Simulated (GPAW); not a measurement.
## Excited-state calculation, with input and output: BPH2O (part 1 of 2)

BPH2O, SMILES B1OP1, computed with DELTA-SCF (RPBE)/sz(dzp), UKS, scalar-relativistic datasets (GPAW 26.7.0).

The geometry comes from this level: GFN2-xTB.

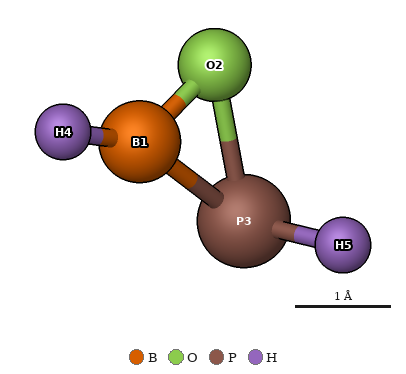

Figure 1. The structure as given in the input (ball-and-stick view, seen at a tilt; atoms are numbered from 1 in the order of the input). Bond lengths as drawn: B–H 1.15 Å, B–O 1.32 Å, B–P 1.85 Å, H–P 1.41 Å and O–P 1.76 Å.

Input (run.py)
```python
from ase.io import read
from gpaw import GPAW
from gpaw.directmin.tools import excite
from gpaw.mom import prepare_mom_calculation

system = read('run.sdf')
system.set_cell([13.0, 13.0, 13.0])
system.center()

calc = GPAW(mode='lcao',
            symmetry='off',
            nbands='nao',
            xc='RPBE',
            maxiter=60,
            spinpol=True,
            h=0.3,
            basis='sz(dzp)',
            occupations={'name': 'fixed-uniform'},
            txt='-')
system.calc = calc
e0 = system.get_potential_energy()
calc.write('gs.gpw', mode='all')

gaps = {}
for name, spins in [('mixed', (0, 0)), ('triplet', (0, 1))]:
    calc = GPAW('gs.gpw', txt=f'{name}.txt')
    system = calc.get_atoms()
    f_sn = excite(calc, 0, 0, spin=spins)
    prepare_mom_calculation(calc, system, f_sn)
    gaps[name] = system.get_potential_energy() - e0
    print(f'{name:8} {gaps[name]:.3f} eV')
singlet = 2 * gaps['mixed'] - gaps['triplet']
print(f'Spin-purified singlet   {singlet:.3f} eV')
```

File run.sdf
```

     RDKit          3D

  5  5  0  0  0  0  0  0  0  0999 V2000
   -0.3844   -0.5576   -0.2746 B   0  0  0  0  0  0  0  0  0  0  0  0
   -0.7776    0.1651    0.7518 O   0  0  0  0  0  0  0  0  0  0  0  0
    0.2631    1.1730   -0.2511 P   0  0  0  0  0  0  0  0  0  0  0  0
   -0.5552   -1.6293   -0.6596 H   0  0  0  0  0  0  0  0  0  0  0  0
    1.4541    0.8488    0.4336 H   0  0  0  0  0  0  0  0  0  0  0  0
  2  1  1  0
  3  2  1  0
  3  1  1  0
  4  1  1  0
  5  3  1  0
M  END
$$$$
```

Machine: 1 thread of Intel Xeon @ 2.50GHz (Skylake/Cascade Lake), 189 GiB of memory available, shared host.

Launch command:
```bash
python3 run.py
```

Log
```
__  _  _
 | _ |_)|_||  |
 |__||  | ||/\| - 26.7.0

units:  Angstrom and eV
cores:  1
OpenMP: False

Versions:
  Python: 3.12.14
  ASE:    3.29.0
  Numpy:  2.5.5
  Scipy:  1.18.1
  Libxc:  7.0.0

Input parameters:
  mode=LCAO(),
  basis={'default': 'sz(dzp)'},
  h=0.3,
  maxiter=60,
  nbands='nao',
  occupations=Occupations(name='fixed-uniform'),
  spinpol=True,
  symmetry=Symmetry(point_group=False, time_reversal=False),
  xc=XC(name='RPBE')
         .-------------------------------.
        /|                               |
       / |                               |
      /  |                               |
     /   |                               |
    /    |                               |
   /     |                               |
  /      |                               |
 *       |                               |
 |       |                               |
 |       |                               |
 |       |        O     H                |
 |       |            P                  |
 |       |         B                     |
 |       |        H                      |
 |       |                               |
 |       .-------------------------------.
 |      /                               /
 |     /                               /
 |    /                               /
 |   /                               /
 |  /                               /
 | /                               /
 |/                               /
 *-------------------------------*

Atoms  # Å, Bohr magnetons
|   | symbol |        x |        y |        z |    initial magnetic moments |
|---|--------|----------|----------|----------|-----------------------------|
| 0 |      B | 5.777350 | 6.170550 | 6.179300 | ( 0.0000,  0.0000,  0.0000) |
| 1 |      O | 5.384150 | 6.893250 | 7.205700 | ( 0.0000,  0.0000,  0.0000) |
| 2 |      P | 6.424850 | 7.901150 | 6.202800 | ( 0.0000,  0.0000,  0.0000) |
| 3 |      H | 5.606550 | 5.098850 | 5.794300 | ( 0.0000,  0.0000,  0.0000) |
| 4 |      H | 7.615850 | 7.576950 | 6.887500 | ( 0.0000,  0.0000,  0.0000) |

Unit cell  # Å
| periodic |         x |         y |         z |   lengths |    angles |
|----------|-----------|-----------|-----------|-----------|-----------|
|       no | 13.000000 |  0.000000 |  0.000000 | 13.000000 | 90.000000 |
|       no |  0.000000 | 13.000000 |  0.000000 | 13.000000 | 90.000000 |
|       no |  0.000000 |  0.000000 | 13.000000 | 13.000000 | 90.000000 |

Number of symmetries: 1
Symmetry operations  # r_c * U_cc + t_c -> r_c
|   | kind |            matrix            |
|---|------|------------------------------|
| 0 |  E   |  1, 0, 0,  0, 1, 0,  0, 0, 1 |

BZ-sampling:
  Number of BZ points: 1
  Number of IBZ points: 1

  Monkhorst-Pack size: [1, 1, 1]
  Monkhorst-Pack shift: [0, 0, 0]

K-points  # in reciprocal-cell coordinates
|   |                                coordinates |     weight |
|---|--------------------------------------------|------------|
| 0 | (  0.00000000,   0.00000000,   0.00000000) | 1.00000000 |

basis functions: 14
Spin-components: 2 (collinear spins)
Bands:           14
Projectors:      21
Spin-degeneracy: 1
Datatype:        <class 'float'>

  Storage: CPU
  Wave functions: 3_136 bytes (3_136 per core)

Parallelization:
  kpt:    1
  domain: 1
  band:   1

Density:
  Valence electrons: 16.0
  Components: 2
  Grid points: [44 44 44]
  Charge: 0.0  # |e|

Potential:
  Grid points: [44 44 44]

species:
  B:
    name:    Boron
    Z:       5.0
    valence: 3
    core:    2
    charge:  0.0  # [|e|]
    file:    B.RPBE.gz
    compensation charges:
      type: gauss
      rc: 0.20  # [Å]
      lmax: 2
    cutoffs:
      filter: 1.14  # [Å]
      core: 1.38  # [Å]
    projectors
    | kind |    occ | energy [eV] | rcut [Å] |
    |------|--------|-------------|----------|
    |   2s |  2.000 |      -9.489 |    0.635 |
    |   2p |  1.000 |      -3.587 |    0.635 |
    |    s |        |      17.723 |    0.635 |
    |    p |        |      23.625 |    0.635 |
    |    d |        |       0.000 |    0.635 |

    LCAO basis set for B:
      Name: sz(dzp)
      File: B.dzp.basis.gz
      Number of radial functions: 2
      Number of spherical harmonics: 4
        l=0, rc=6.6719 Bohr: 2s-sz confined orbital
        l=1, rc=8.2188 Bohr: 2p-sz confined orbital
      Number of RI-basis functions 0

  O:
    name:    Oxygen
    Z:       8.0
    valence: 6
    core:    2
    charge:  0.0  # [|e|]
    file:    O.RPBE.gz
    compensation charges:
      type: gauss
      rc: 0.21  # [Å]
      lmax: 2
    cutoffs:
      filter: 1.17  # [Å]
      core: 0.83  # [Å]
    projectors
    | kind |    occ | energy [eV] | rcut [Å] |
    |------|--------|-------------|----------|
    |   2s |  2.000 |     -24.041 |    0.688 |
    |   2p |  4.000 |      -8.984 |    0.598 |
    |    s |        |       3.170 |    0.688 |
    |    p |        |      18.228 |    0.598 |
    |    d |        |       0.000 |    0.619 |

    LCAO basis set for O:
      Name: sz(dzp)
      File: O.dzp.basis.gz
      Number of radial functions: 2
      Number of spherical harmonics: 4
        l=0, rc=4.3438 Bohr: 2s-sz confined orbital
        l=1, rc=5.3906 Bohr: 2p-sz confined orbital
      Number of RI-basis functions 0

  P:
    name:    Phosphorus
    Z:       15.0
    valence: 5
    core:    10
    charge:  0.0  # [|e|]
    file:    P.RPBE.gz
    compensation charges:
      type: gauss
      rc: 0.30  # [Å]
      lmax: 2
    cutoffs:
      filter: 1.69  # [Å]
      core: 1.81  # [Å]
    projectors
    | kind |    occ | energy [eV] | rcut [Å] |
    |------|--------|-------------|----------|
    |   3s |  2.000 |     -13.955 |    0.953 |
    |   3p |  3.000 |      -5.495 |    0.953 |
    |    s |        |      13.257 |    0.953 |
    |    p |        |      21.717 |    0.953 |
    |    d |        |       0.000 |    0.953 |

    LCAO basis set for P:
      Name: sz(dzp)
      File: P.dzp.basis.gz
      Number of radial functions: 2
      Number of spherical harmonics: 4
        l=0, rc=6.0938 Bohr: 3s-sz confined orbital
        l=1, rc=7.7031 Bohr: 3p-sz confined orbital
      Number of RI-basis functions 0

  H:
    name:    Hydrogen
    Z:       1.0
    valence: 1
    core:    0
    charge:  0.0  # [|e|]
    file:    H.RPBE.gz
    compensation charges:
      type: gauss
      rc: 0.15  # [Å]
      lmax: 2
    cutoffs:
      filter: 0.85  # [Å]
      core: 0.53  # [Å]
    projectors
    | kind |    occ | energy [eV] | rcut [Å] |
    |------|--------|-------------|----------|
    |   1s |  1.000 |      -6.572 |    0.476 |
    |    s |        |      20.639 |    0.476 |
    |    p |        |       0.000 |    0.476 |

    LCAO basis set for H:
      Name: sz(dzp)
      File: H.dzp.basis.gz
      Number of radial functions: 1
      Number of spherical harmonics: 1
        l=0, rc=6.4219 Bohr: 1s-sz confined orbital
      Number of RI-basis functions 0

Reference energy: -12045.794317  # eV

eigensolver:
  <gpaw.new.lcao.eigensolver.LCAOEigensolver object at 0x7f9326f784a0>
density mixing:
  MSR1-Mixer
  Pratt-step length: 0.05
  Maximum mixing coefficient: 0.75
  Old densities: 10
  SVD Regularization: 0.005
  Good broyden scale: 1.0
  Trust region scale: 1.0
  Backstep threshold: 4.0
  History deletion threshold: 6.0
  Fourier metric: weight=20.0, sigma=0.015

occupation numbers:
  Fixed-uniform occupations:
  [[1. 1. 1. 1. 1. 1. 1. 1. 0. 0. 0. 0. 0. 0.]
   [1. 1. 1. 1. 1. 1. 1. 1. 0. 0. 0. 0. 0. 0.]]

FastPoissonSolver using
    Stencil: 6*3+1=19 point O(h^6) finite-difference Laplacian
    FFT axes: []
    FST axes: [np.int64(0), np.int64(1), np.int64(2)]

xc functional:
  name: RPBE with 2 nearest neighbor stencil
interpolation: tri-quintic # 5. degree polynomial

         .-------------------------------.
        /|                               |
       / |                               |
      /  |                               |
     /   |                               |
    /    |                               |
   /     |                               |
  /      |                               |
 *       |                               |
 |       |                               |
 |       |                               |
 |       |        O     H                |
 |       |            P                  |
 |       |         B                     |
 |       |        H                      |
 |       |                               |
 |       .-------------------------------.
 |      /                               /
 |     /                               /
 |    /                               /
 |   /                               /
 |  /                               /
 | /                               /
 |/                               /
 *-------------------------------*

Atoms  # Å, Bohr magnetons
|   | symbol |        x |        y |        z |    initial magnetic moments |
|---|--------|----------|----------|----------|-----------------------------|
| 0 |      B | 5.777350 | 6.170550 | 6.179300 | ( 0.0000,  0.0000,  0.0000) |
| 1 |      O | 5.384150 | 6.893250 | 7.205700 | ( 0.0000,  0.0000,  0.0000) |
| 2 |      P | 6.424850 | 7.901150 | 6.202800 | ( 0.0000,  0.0000,  0.0000) |
| 3 |      H | 5.606550 | 5.098850 | 5.794300 | ( 0.0000,  0.0000,  0.0000) |
| 4 |      H | 7.615850 | 7.576950 | 6.887500 | ( 0.0000,  0.0000,  0.0000) |

Unit cell  # Å
| periodic |         x |         y |         z |   lengths |    angles |
|----------|-----------|-----------|-----------|-----------|-----------|
|       no | 13.000000 |  0.000000 |  0.000000 | 13.000000 | 90.000000 |
|       no |  0.000000 | 13.000000 |  0.000000 | 13.000000 | 90.000000 |
|       no |  0.000000 |  0.000000 | 13.000000 | 13.000000 | 90.000000 |

Number of symmetries: 1
Symmetry operations  # r_c * U_cc + t_c -> r_c
|   | kind |            matrix            |
|---|------|------------------------------|
| 0 |  E   |  1, 0, 0,  0, 1, 0,  0, 0, 1 |

BZ-sampling:
  Number of BZ points: 1
  Number of IBZ points: 1

  Monkhorst-Pack size: [1, 1, 1]
  Monkhorst-Pack shift: [0, 0, 0]
```

Run time: the GPAW run behind this (5 atoms in its input) needed 63 s on one thread of Intel Xeon at 2.5 GHz (Skylake/Cascade Lake). The machine was shared, so the time is rough.
